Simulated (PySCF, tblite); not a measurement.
**C3H4GaO4S2−: geometry, infrared bands and NMR shifts**

What infrared bands and NMR shifts should C3H4GaO4S2− (`O=S(=O)([O-])C1=CC=[O+][GaH2-][S]1`) show?

Programs: tblite 0.8.0 and PySCF 2.14.0, with density-fitted response routines of our own. Each step states its level of theory. These are calculated values for one molecule in the gas phase, unless marked as measured. Atoms are numbered from 0 throughout.

### 1 The molecule as given

14 atoms, charge -1, multiplicity 1; geometry from: force field or distance geometry start.

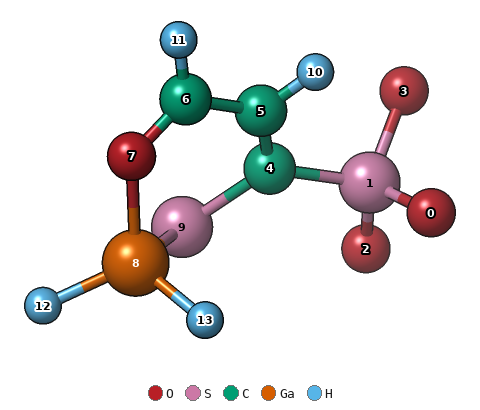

As it starts; oxygen red, sulfur pink, carbon teal, gallium orange, hydrogen blue, atoms numbered; sticks join atoms by distance.

### 2 Geometry optimisation with GFN2-xTB

The job: settings as JSON, then the geometry in Å.

```
{"job": {"kind": "relax", "xc": "GFN2-xTB", "basis": "xTB"}, "charge": -1, "multiplicity": 1}
O      2.435100    -0.090300     1.670900
S      2.249600    -0.602700     0.262700
O      2.486700    -2.097000     0.274200
O      3.379500     0.123600    -0.751500
C      0.629100    -0.242500    -0.287700
C      0.249800     1.050300    -0.378600
C     -1.127200     1.544000    -0.618500
O     -2.171500     0.879700    -0.359200
Ga    -2.144600    -0.848400     0.306800
S     -0.406500    -1.626600    -0.820300
H      0.992300     1.814100    -0.177400
H     -1.245600     2.549300    -0.978700
H     -3.515000    -1.626700    -0.043100
H     -1.812400    -0.827300     1.878300
```

Run with:

```console
OMP_NUM_THREADS=1 python probes_run.py task.json out
```

This one command runs all jobs of the session in turn.

What it wrote:

```text
step      E/eV     max force
  0    -887.99288    7.103
  1    -889.27217    3.616
  2    -889.37609    6.292
  3    -889.60332    1.044
  4    -889.64719    0.579
  5    -889.71711    0.825
  6    -889.73796    0.528
  7    -889.76643    0.402
  8    -889.78865    0.784
  9    -889.81225    0.701
 10    -889.82417    0.298
 11    -889.83243    0.246
 12    -889.84193    0.467
 13    -889.85328    0.541
 14    -889.86286    0.323
 15    -889.87110    0.232
 16    -889.87964    0.396
 17    -889.88824    0.493
 18    -889.89652    0.369
 19    -889.90430    0.214
 20    -889.91171    0.231
 21    -889.91916    0.310
 22    -889.92650    0.267
 23    -889.93309    0.210
 24    -889.93966    0.208
 25    -889.94689    0.296
 26    -889.95378    0.276
 27    -889.95893    0.184
 28    -889.96243    0.140
 29    -889.96528    0.171
 30    -889.96856    0.184
 31    -889.97237    0.195
 32    -889.97667    0.216
 33    -889.98098    0.260
 34    -889.98520    0.202
 35    -889.98858    0.179
 36    -889.99197    0.168
 37    -889.99579    0.259
 38    -890.00078    0.295
 39    -890.00617    0.198
 40    -890.01128    0.192
 41    -890.01554    0.208
 42    -890.01989    0.268
 43    -890.02464    0.273
 44    -890.03087    0.188
 45    -890.03650    0.160
 46    -890.03958    0.184
 47    -890.04125    0.121
 48    -890.04254    0.077
 49    -890.04357    0.099
 50    -890.04441    0.101
 51    -890.04486    0.057
 52    -890.04509    0.044
 53    -890.04526    0.042
 54    -890.04548    0.062
 55    -890.04574    0.056
 56    -890.04601    0.045
 57    -890.04620    0.037
 58    -890.04636    0.034
 59    -890.04653    0.035
 60    -890.04671    0.037
 61    -890.04689    0.045
 62    -890.04709    0.047
 63    -890.04734    0.040
 64    -890.04759    0.037
 65    -890.04778    0.033
 66    -890.04791    0.033
 67    -890.04806    0.034
 68    -890.04828    0.038
 69    -890.04860    0.059
 70    -890.04906    0.069
 71    -890.04962    0.064
 72    -890.05017    0.056
 73    -890.05059    0.045
 74    -890.05086    0.039
 75    -890.05104    0.043
 76    -890.05125    0.044
 77    -890.05158    0.057
 78    -890.05212    0.075
 79    -890.05287    0.077
 80    -890.05362    0.085
 81    -890.05415    0.063
 82    -890.05436    0.063
 83    -890.05455    0.036
 84    -890.05469    0.033
 85    -890.05489    0.045
 86    -890.05503    0.044
 87    -890.05519    0.037
 88    -890.05555    0.035
 89    -890.05568    0.030
 90    -890.05590    0.026
 91    -890.05602    0.023
 92    -890.05610    0.017
 93    -890.05614    0.018
 94    -890.05620    0.024
 95    -890.05631    0.029
 96    -890.05646    0.031
 97    -890.05661    0.019
 98    -890.05669    0.016
 99    -890.05672    0.014
100    -890.05674    0.010
101    -890.05676    0.012
102    -890.05677    0.012
103    -890.05679    0.009
```

Step by step: (not every step is listed)

```
step  energy from step 0 (eV)  largest force (eV/Å)
   0                   0.0000                7.1033
   1                  -1.2793                3.6164
   2                  -1.3832                6.2919
   3                  -1.6104                1.0443
   4                  -1.6543                0.5792
   5                  -1.7242                0.8248
   6                  -1.7451                0.5279
   7                  -1.7736                0.4020
   8                  -1.7958                0.7841
  17                  -1.8954                0.4931
  26                  -1.9609                0.2758
  35                  -1.9957                0.1790
  44                  -2.0380                0.1885
  53                  -2.0524                0.0418
  62                  -2.0542                0.0473
  71                  -2.0567                0.0639
  80                  -2.0607                0.0847
  89                  -2.0628                0.0297
  98                  -2.0638                0.0159
  99                  -2.0638                0.0137
 100                  -2.0639                0.0099
 101                  -2.0639                0.0118
 102                  -2.0639                0.0120
 103                  -2.0639                0.0091
```

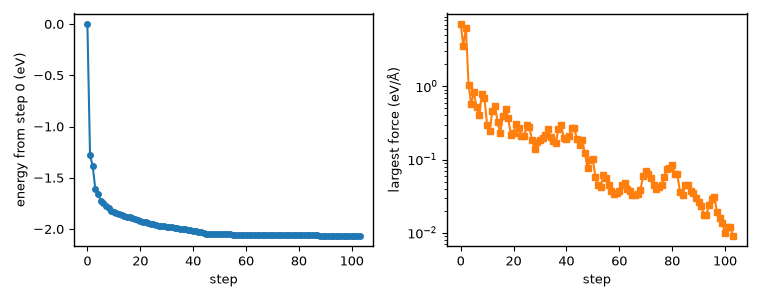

Energy and largest force along the relaxation.

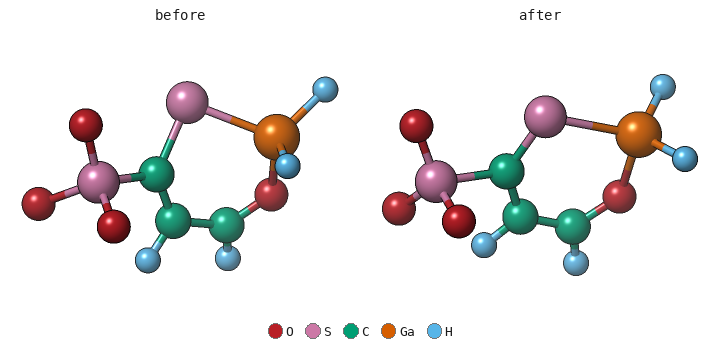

The geometry before (left) and after (right).

Distances of close pairs at the start and the end, largest changes first:

```
   bond  before (Å)  after (Å)  change (Å)
  S1–O3       1.683      1.452      -0.231
  C4–S9       1.809      1.669      -0.139
 Ga8–S9       2.213      2.341      +0.128
  C5–C6       1.482      1.373      -0.109
  S1–C4       1.749      1.827      +0.078
  S1–O2       1.513      1.445      -0.068
Ga8–H12       1.614      1.565      -0.050
  O0–S1       1.510      1.462      -0.048
```

The final coordinates are the input of the step that follows.

### 3 Harmonic vibrations with GFN2-xTB

The job: settings as JSON, then the geometry in Å.

```
{"job": {"kind": "ir", "xc": "GFN2-xTB", "basis": "xTB"}, "charge": -1, "multiplicity": 1}
O      2.474918    -0.115648     1.443045
S      2.481749    -0.557523     0.049031
O      2.816231    -1.946831    -0.162824
O      3.099498     0.376151    -0.875386
C      0.678076    -0.357567    -0.160199
C      0.317686     0.958271    -0.394795
C     -0.952078     1.481037    -0.409441
O     -2.042249     0.845444    -0.157171
Ga    -2.382713    -0.894586     0.433375
S     -0.199703    -1.719340     0.242636
H      1.160679     1.596926    -0.619356
H     -1.079046     2.537407    -0.677572
H     -3.403200    -1.464455    -0.606670
H     -2.970526    -0.739760     1.873162
```

What it wrote:

```text
mode    cm-1     km/mol
  1      32.2      1.47
  2      50.2      1.23
  3      71.1      4.32
  4     111.4      4.49
  5     142.2     28.32
  6     161.6      1.80
  7     246.4      2.77
  8     280.4     19.32
  9     285.3      0.21
 10     319.4      6.92
 11     342.4     26.94
 12     368.2     30.20
 13     429.8     81.61
 14     458.0     58.89
 15     469.2     71.57
 16     483.7     74.52
 17     517.8    328.04
 18     534.4     58.20
 19     585.8    196.86
 20     729.8    447.21
 21     780.7      1.11
 22     804.4      4.43
 23     888.9      4.68
 24     905.1     33.02
 25     979.3    202.73
 26    1100.2     93.23
 27    1152.7    582.02
 28    1195.7    347.55
 29    1265.9    149.97
 30    1302.8     83.09
 31    1465.1    134.22
 32    1505.0    641.89
 33    1621.8    647.26
 34    1634.0    194.84
 35    2873.9     82.10
 36    3073.6      2.69
```

The strongest bands and the atoms that carry them (share of the mass-weighted mode):

```
cm⁻¹  km/mol                      atoms
 518   328.0         H12 41 %, H13 37 %
 586   196.9           S1 43 %, C6 11 %
 730   447.2         H12 50 %, H13 48 %
 979   202.7  O0 42 %, O3 24 %, O2 22 %
1153   582.0  S1 42 %, O0 26 %, O3 25 %
1196   347.6  S1 43 %, O2 37 %, O3 15 %
1505   641.9           C6 57 %, C5 28 %
1622   647.3         H12 74 %, H13 24 %
```

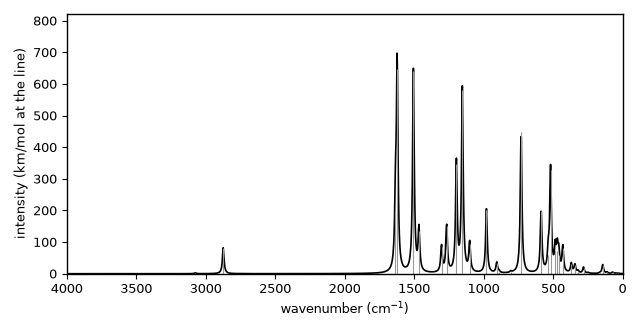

The infrared spectrum from these modes, unscaled. Lines are broadened to a width of 14 cm⁻¹ (Lorentzian).

### 4 NMR shieldings: PBE0/pcSseg-1

Settings changed since step 3:

```diff
@@ -1,2 +1,2 @@
-{"job": {"kind": "ir", "xc": "GFN2-xTB", "basis": "xTB"}, "charge": -1, "multiplicity": 1}
+{"job": {"kind": "nmr", "xc": "PBE0", "basis": "pcSseg-1"}, "charge": -1, "multiplicity": 1}
 O      2.474918    -0.115648     1.443045
```

Method: GIAO PBE0/pcSseg-1 NMR shielding, non-relativistic, gas phase.

What it wrote:

```text
coarse grid: 66200 points
cycle   1  E = -3137.2083053043  dE =  2.006e+00  |g| = 1.720e+00  |ddm| = 4.282e+00
cycle   2  E = -3135.0383548423  dE =  2.170e+00  |g| = 3.327e+00  |ddm| = 4.382e+00
cycle   3  E = -3137.4813152889  dE = -2.443e+00  |g| = 8.178e-01  |ddm| = 3.994e+00
cycle   4  E = -3137.6334700574  dE = -1.522e-01  |g| = 1.976e-01  |ddm| = 8.706e-01
cycle   5  E = -3137.6398907051  dE = -6.421e-03  |g| = 1.478e-01  |ddm| = 4.149e-01
cycle   6  E = -3137.6448800633  dE = -4.989e-03  |g| = 2.535e-02  |ddm| = 1.655e-01
cycle   7  E = -3137.6449534517  dE = -7.339e-05  |g| = 1.809e-02  |ddm| = 3.665e-02
cycle   8  E = -3137.6450081199  dE = -5.467e-05  |g| = 3.968e-03  |ddm| = 1.637e-02
cycle   9  E = -3137.6450108934  dE = -2.774e-06  |g| = 1.880e-03  |ddm| = 5.167e-03
final grid: 136728 points
cycle  10  E = -3137.6449917426  dE =  1.085e-06  |g| = 3.186e-03  |ddm| = 4.271e-03
cycle  11  E = -3137.6449866945  dE =  5.048e-06  |g| = 6.153e-03  |ddm| = 7.033e-03
cycle  12  E = -3137.6449934880  dE = -6.794e-06  |g| = 6.287e-04  |ddm| = 4.763e-03
cycle  13  E = -3137.6449935509  dE = -6.285e-08  |g| = 5.461e-05  |ddm| = 4.721e-04
cycle  14  E = -3137.6449935515  dE = -6.512e-10  |g| = 1.991e-05  |ddm| = 6.778e-05
converged SCF energy = -3137.6449935515

GIAO shielding tensors (ppm)
atom      isotropic    diamagn.    paramagn.     s11        s22        s33       span
  0 O       31.708     404.540    -372.833    -42.808     42.900     95.031    137.839
  1 S      186.229    1050.397    -864.168     54.719    230.104    273.864    219.145
  2 O      141.965     399.626    -257.660    100.181    128.796    196.919     96.738
  3 O      135.990     403.773    -267.784     98.501    114.270    195.199     96.698
  4 C      -41.293     268.356    -309.649   -147.882   -113.175    137.178    285.060
  5 C       71.148     260.551    -189.403    -36.483     90.032    159.895    196.378
  6 C        3.418     248.339    -244.921    -91.176     -2.260    103.691    194.867
  7 O       71.365     404.043    -332.679   -130.884    -49.587    394.565    525.449
  8 Ga    1469.847    2637.467   -1167.620   1368.682   1445.365   1595.493    226.811
  9 S      426.471    1060.092    -633.621    141.422    458.715    679.275    537.853
 10 H       24.115      34.523     -10.408     20.897     22.310     29.138      8.241
 11 H       23.680      29.390      -5.709     20.248     25.304     25.488      5.240
 12 H       26.665      29.132      -2.466     21.249     21.537     37.209     15.960
 13 H       26.721      29.180      -2.460     21.274     21.478     37.410     16.137
```

Run time: 65 s. Hardware: 1 thread of Arm Neoverse V2, shared host; peak memory 1.1 GiB.

Shifts follow as δ = σ(reference) − σ, with reference shieldings (ppm) from runs at the same level and on the same kind of geometry: 1H TMS 31.72, 13C TMS 186.9, 17O H2O 336.1, 33S CS2 504. The references are single molecules in the gas phase, so shifts against H2O, NH3, PH3, H3PO4 or CFCl3 are not on the usual liquid scales and can be off by tens of ppm. Atoms listed in one row are averaged.

```
     atoms                                            environment  σ (ppm)  δ (ppm)
        C4                             β carbon of a C=C–C=O unit    -41.3    228.2
        C6                               aldehyde carbonyl carbon      3.4    183.5
        C5                             α carbon of a C=C–C=O unit     71.1    115.8
       H11                hydrogen on an aldehyde carbonyl carbon    23.68     8.04
       H10              hydrogen on an α carbon of a C=C–C=O unit    24.11     7.60
  H12, H13  hydrogen on a Ga bonded to O, S, in a 6-membered ring    26.69     5.02
        O7                         donor oxygen of a Lewis adduct     71.4    264.7
O0, O2, O3                         oxygen of an anionic S–O group    103.2    232.9
        S1                                        sulfonyl sulfur      186      318
        S9           sulfur bonded to C, Ga, in a 6-membered ring      426       77
       Ga8           Ga bonded to O, S, 2 H, in a 6-membered ring     1470        –
```

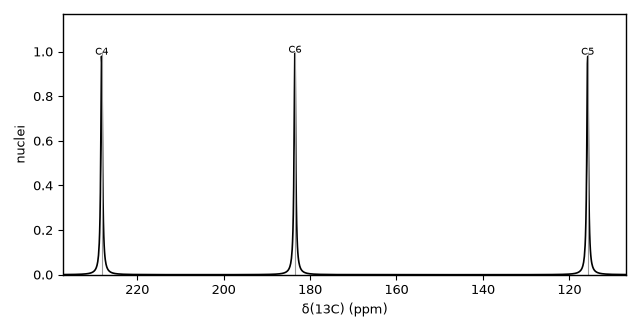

13C lines at the computed shifts, without couplings. Lines are broadened to a width of 0.45 ppm (Lorentzian).

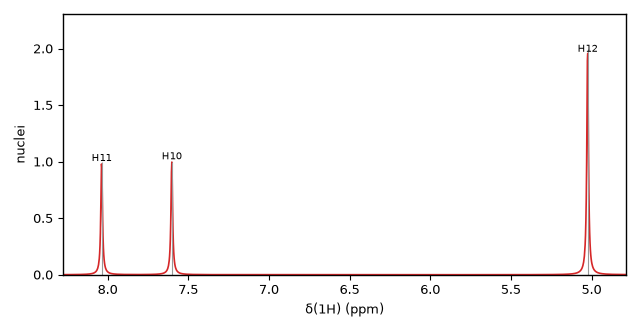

1H lines at the computed shifts, without couplings. Lines are broadened to a width of 0.01 ppm (Lorentzian).

The run also stored atomic charges by several schemes (e):

```
     atoms  Mulliken    IAO  Hirshfeld  ESP fit
O0, O2, O3     -0.60  -0.93      -0.38    -0.62
        S1      1.26   2.22       0.44     1.17
        C4     -0.50  -0.27       0.01     0.03
        C5     -0.10  -0.28      -0.11    -0.36
        C6      0.34   0.19       0.09     0.37
        O7     -0.60  -0.47      -0.21    -0.48
       Ga8      0.70   0.44       0.26     0.78
        S9     -0.10   0.03      -0.05    -0.23
```

Hirshfeld charges:

O0 -0.39; S1 0.44; O2 -0.39; O3 -0.38; C4 0.01; C5 -0.11; C6 0.09; O7 -0.21; Ga8 0.26; S9 -0.05; H10 0.03; H11 0.05; H12 -0.18; H13 -0.17

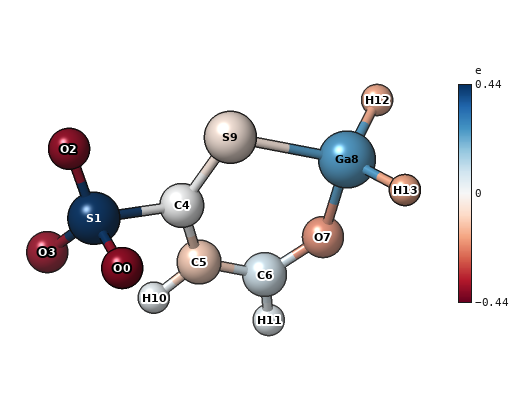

Hirshfeld charges, as colours on the atoms.

Mayer bond orders: O0–S1 1.61, S1–O2 1.73, S1–O3 1.66, S1–C4 0.79, C4–C5 1.30, C5–C6 1.43, C6–O7 1.34, O7–Ga8 0.47, Ga8–S9 0.62, S9–C4 1.41.

Ring of atoms C4, C5, C6, O7, Ga8, S9: NICS(0) 2.4, NICS(1) 0.0, NICS(1)zz 6.5 ppm (means of both faces).

### 5 Summary of results

```
                                                               quantity                    value
                              strongest single infrared mode (GFN2-xTB)    1622 cm⁻¹, 647 km/mol
                                           zero-point energy (GFN2-xTB)            41.7 kcal/mol
                                 13C shifts against TMS (PBE0/pcSseg-1)  228.2, 183.5, 115.8 ppm
 1H shifts against TMS (PBE0/pcSseg-1, means over atoms taken as alike)     8.04, 7.60, 5.02 ppm
17O shifts against H2O (PBE0/pcSseg-1, means over atoms taken as alike)         264.7, 232.9 ppm
                                 33S shifts against CS2 (PBE0/pcSseg-1)              318, 77 ppm
                                       shieldings of Ga (PBE0/pcSseg-1)           Ga8 1469.8 ppm
```

**Reading.** The optimisation took 103 steps and gained 2.064 eV; among the close pairs (by a distance rule), S1–O3 changed most, from 1.683 to 1.452 Å. No mode is imaginary among the 36: a minimum at this level. The strongest single mode, at 1622 cm⁻¹, moves mainly H12. Unscaled tight-binding wavenumbers are off by several per cent, some by more. Its intensities can rank the bands wrongly. Spin-orbit coupling is left out, which matters for shieldings and couplings at and beside the heavy atoms.
